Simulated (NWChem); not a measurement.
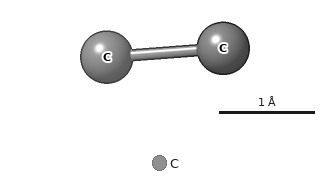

*The structure (ball-and-stick view, seen at a tilt).*

Bond lengths as drawn: C–C 1.26 Å.

**Property calculation of C$_{2}$ (part 1 of 2)**

C$_{2}$, SMILES [C]#[C], computed with r2SCAN/4-31G, RKS (NWChem 7.3.0).

The geometry was optimised with r2SCAN/4-31G.

The program's output
```
Northwest Computational Chemistry Package (NWChem) 7.3.0
             --------------------------------------------------------

           Job information
           ---------------

    nwchem branch   = 7.3.0
    use scalapack   = T
    input           = c2.nw
    prefix          = c2.
    data base       = ./c2.db
    status          = startup
    nproc           =        1

           Memory information
           ------------------

    heap     =     72089596 doubles =      550.0 Mbytes
    stack    =     72089601 doubles =      550.0 Mbytes
    global   =    144179200 doubles =     1100.0 Mbytes (distinct from heap & stack)
    total    =    288358397 doubles =     2200.0 Mbytes
    verify   = yes
    hardfail = no

           Directory information
           ---------------------

  0 permanent = .
  0 scratch   = .

                                NWChem Input Module
                                -------------------

 Scaling coordinates for geometry "geometry" by  1.889725989
 (inverse scale =  0.529177249)

 ORDER OF PRIMARY AXIS IS BEING SET TO 4
 D4H symmetry detected

          ------
          auto-z
          ------
  no constraints, skipping    0.0000000000000000
  no constraints, skipping    0.0000000000000000

                             Geometry "geometry" -> ""
                             -------------------------

 Output coordinates in angstroms (scale by  1.889725989 to convert to a.u.)

  No.       Tag          Charge          X              Y              Z
 ---- ---------------- ---------- -------------- -------------- --------------
    1 C                    6.0000     0.00000000     0.00000000    -0.63202800
    2 C                    6.0000     0.00000000     0.00000000     0.63202800

      Atomic Mass
      -----------

      C                 12.000000

 Effective nuclear repulsion energy (a.u.)      15.0708362319

            Nuclear Dipole moment (a.u.)
            ----------------------------
        X                 Y               Z
 ---------------- ---------------- ----------------
     0.0000000000     0.0000000000     0.0000000000

      Symmetry information
      --------------------

 Group name             D4h
 Group number             28
 Group order              16
 No. of unique centers     1

      Symmetry unique atoms

     1

                                Z-matrix (autoz)
                                --------

 Units are Angstrom for bonds and degrees for angles

      Type          Name      I     J     K     L     M      Value
      ----------- --------  ----- ----- ----- ----- ----- ----------
    1 Stretch                  1     2                       1.26406

            XYZ format geometry
            -------------------
     2
 geometry
 C                     0.00000000     0.00000000    -0.63202800
 C                     0.00000000     0.00000000     0.63202800

 ==============================================================================
                                internuclear distances
 ------------------------------------------------------------------------------
       center one      |      center two      | atomic units |  angstroms
 ------------------------------------------------------------------------------
    2 C                |   1 C                |     2.38872  |     1.26406
 ------------------------------------------------------------------------------
                         number of included internuclear distances:          1
 ==============================================================================

                      Basis "ao basis" -> "" (spherical)
                      -----
  [basis functions not shown]

 Summary of "ao basis" -> "" (spherical)
 ------------------------------------------------------------------------------
       Tag                 Description            Shells   Functions and Types
 ---------------- ------------------------------  ------  ---------------------
 C                           4-31G                   5        9   3s2p

                              NWChem Property Module
                              ----------------------

  itol2e modified to match energy
  convergence criterion.

                                 NWChem DFT Module
                                 -----------------

 Summary of "ao basis" -> "ao basis" (spherical)
 ------------------------------------------------------------------------------
       Tag                 Description            Shells   Functions and Types
 ---------------- ------------------------------  ------  ---------------------
 C                           4-31G                   5        9   3s2p

      Symmetry analysis of basis
      --------------------------

        a1g         5
        a1u         0
        a2g         0
        a2u         5
        b1g         0
        b1u         0
        b2g         0
        b2u         0
        eg          4
        eu          4

  Caching 1-el integrals
  itol2e modified to match energy
  convergence criterion.

            General Information
            -------------------
          SCF calculation type: DFT
          Wavefunction type:  closed shell.
          No. of atoms     :     2
          No. of electrons :    12
           Alpha electrons :     6
            Beta electrons :     6
          Charge           :     0
          Spin multiplicity:     1
          Use of symmetry is: on ; symmetry adaption is: on
          Maximum number of iterations:  50
          This is a Direct SCF calculation.
          AO basis - number of functions:    18
                     number of shells:    10
          Convergence on energy requested:  1.00D-07
          Convergence on density requested:  1.00D-05
          Convergence on gradient requested:  5.00D-04

              XC Information
              --------------
                      r^2SCAN Method XC Functional
               r^2SCAN metaGGA Exchange Functional  1.000
                     r^2SCAN Correlation Potential  1.000

             Grid Information
             ----------------
          Grid used for XC integration:  fine
          Radial quadrature: Mura-Knowles
          Angular quadrature: Lebedev.
          Tag              B.-S. Rad. Rad. Pts. Rad. Cut. Ang. Pts.
          ---              ---------- --------- --------- ---------
          C                   0.70       70           6.0       590
          Grid pruning is: on
          Number of quadrature shells:    70
          Spatial weights used:  Erf1

          Convergence Information
          -----------------------
          Convergence aids based upon iterative change in
          total energy or number of iterations.
          Levelshifting, if invoked, occurs when the
          HOMO/LUMO gap drops below (HL_TOL):  1.00D-02
          DIIS, if invoked, will attempt to extrapolate
          using up to (NFOCK): 10 stored Fock matrices.

                    Damping( 0%)  Levelshifting(0.5)       DIIS
                  --------------- ------------------- ---------------
          dE  on:    start            ASAP                start
          dE off:    2 iters         50 iters            50 iters

      Screening Tolerance Information
      -------------------------------
          Density screening/tol_rho:  1.00D-11
          AO Gaussian exp screening on grid/accAOfunc:  16
          CD Gaussian exp screening on grid/accCDfunc:  20
          XC Gaussian exp screening on grid/accXCfunc:  20
          Schwarz screening/accCoul:  1.00D-08

      Superposition of Atomic Density Guess
      -------------------------------------

 Sum of atomic energies:         -75.23481824

      Non-variational initial energy
      ------------------------------

 Total energy =     -75.479647
 1-e energy   =    -130.493792
 2-e energy   =      39.943309
 HOMO         =      -0.279040
 LUMO         =      -0.209414

      Symmetry analysis of molecular orbitals - initial
      -------------------------------------------------

  Numbering of irreducible representations:

     1 a1g         2 a1u         3 a2g         4 a2u         5 b1g
     6 b1u         7 b2g         8 b2u         9 eg         10 eu

  Orbital symmetries:

     1 a1g         2 a2u         3 a1g         4 a2u         5 eu
     6 eu          7 a1g         8 eg          9 eg         10 a2u
    11 a1g        12 eu         13 eu         14 a1g        15 eg
    16 eg

   Time after variat. SCF:      0.1

     ---------------------------------------------
      Total Density - Mulliken Population Analysis
     ---------------------------------------------

    Atom       Charge   Shell Charges
 -----------   ------   -------------------------------------------------------
    1 C    6     6.00   2.00  0.72  1.24  0.90  1.15
    2 C    6     6.00   2.00  0.72  1.24  0.90  1.15
   Time prior to 1st pass:      0.1

 Grid_pts file          = ./c2.gridpts.0
 Record size in doubles =  12289        No. of grid_pts per rec  =   3070
 Max. records in memory =     16        Max. recs in file   = *********

           Memory utilization after 1st SCF pass:
           Heap Space remaining (MW):       38.34            38337212
          Stack Space remaining (MW):       72.09            72089380

   convergence    iter        energy       DeltaE   RMS-Dens  Diis-err    time
 ---------------- ----- ----------------- --------- --------- ---------  ------
 d= 0,ls=0.0,diis     1    -75.6994797455 -9.08D+01  2.68D-02  1.90D-01     0.1
 d= 0,ls=0.0,diis     2    -75.7237479227 -2.43D-02  1.20D-02  5.15D-02     0.1
 d= 0,ls=0.0,diis     3    -75.7326820603 -8.93D-03  1.03D-03  5.93D-04     0.1
 d= 0,ls=0.0,diis     4    -75.7327898810 -1.08D-04  1.25D-04  6.55D-07     0.1
 d= 0,ls=0.0,diis     5    -75.7327900239 -1.43D-07  1.02D-05  2.46D-09     0.2
 d= 0,ls=0.0,diis     6    -75.7327900245 -5.84D-10  1.60D-07  1.50D-11     0.2

         Total DFT energy =      -75.732790024461
      One electron energy =     -130.739994376619
           Coulomb energy =       50.432216786852
    Exchange-Corr. energy =      -10.495848666625
 Nuclear repulsion energy =       15.070836231930

 Numeric. integr. density =       12.000000005672

     Total iterative time =      0.1s

                  Occupations of the irreducible representations
                  ----------------------------------------------

                     irrep           alpha         beta
                     --------     --------     --------
                     a1g               2.0          2.0
                     a1u               0.0          0.0
                     a2g               0.0          0.0
                     a2u               2.0          2.0
                     b1g               0.0          0.0
                     b1u               0.0          0.0
                     b2g               0.0          0.0
                     b2u               0.0          0.0
                     eg                0.0          0.0
                     eu                2.0          2.0

                       DFT Final Molecular Orbital Analysis
                       ------------------------------------

 Vector    1  Occ=2.000000D+00  E=-1.013399D+01  Symmetry=a1g
              MO Center=  0.0D+00,  0.0D+00,  3.8D-16, r^2= 4.3D-01
   Bfn.  Coefficient  Atom+Function         Bfn.  Coefficient  Atom+Function
  ----- ------------  ---------------      ----- ------------  ---------------
     1      0.701295  1 C  s                 10      0.701295  2 C  s
     2      0.039667  1 C  s                 11      0.039667  2 C  s

 Vector    2  Occ=2.000000D+00  E=-1.013303D+01  Symmetry=a2u
              MO Center=  2.2D-23, -3.6D-24, -3.2D-16, r^2= 4.3D-01
   Bfn.  Coefficient  Atom+Function         Bfn.  Coefficient  Atom+Function
  ----- ------------  ---------------      ----- ------------  ---------------
     1      0.702006  1 C  s                 10     -0.702006  2 C  s
     6     -0.049162  1 C  s                 15      0.049162  2 C  s
     2      0.047959  1 C  s                 11     -0.047959  2 C  s

 Vector    3  Occ=2.000000D+00  E=-7.588309D-01  Symmetry=a1g
              MO Center=  1.8D-17,  1.1D-17,  3.6D-16, r^2= 6.6D-01
   Bfn.  Coefficient  Atom+Function         Bfn.  Coefficient  Atom+Function
  ----- ------------  ---------------      ----- ------------  ---------------
     2      0.293591  1 C  s                 11      0.293591  2 C  s
     6      0.250275  1 C  s                 15      0.250275  2 C  s
     5      0.206538  1 C  pz                14     -0.206538  2 C  pz
     1     -0.162158  1 C  s                 10     -0.162158  2 C  s

 Vector    4  Occ=2.000000D+00  E=-3.844331D-01  Symmetry=a2u
              MO Center= -2.9D-38,  4.7D-39, -2.7D-16, r^2= 1.8D+00
   Bfn.  Coefficient  Atom+Function         Bfn.  Coefficient  Atom+Function
  ----- ------------  ---------------      ----- ------------  ---------------
     6      0.486676  1 C  s                 15     -0.486676  2 C  s
     2      0.257164  1 C  s                 11     -0.257164  2 C  s
     5     -0.193351  1 C  pz                14     -0.193351  2 C  pz
     1     -0.147128  1 C  s                 10      0.147128  2 C  s
     9     -0.132626  1 C  pz                18     -0.132626  2 C  pz
```

Timing: the NWChem run behind this (2 atoms in its input) took 0.74 s on one thread of Intel Xeon Platinum 8259CL (Skylake/Cascade Lake). Launch command: `nwchem c2.nw > c2.out`. The host was shared, so the time is rough.
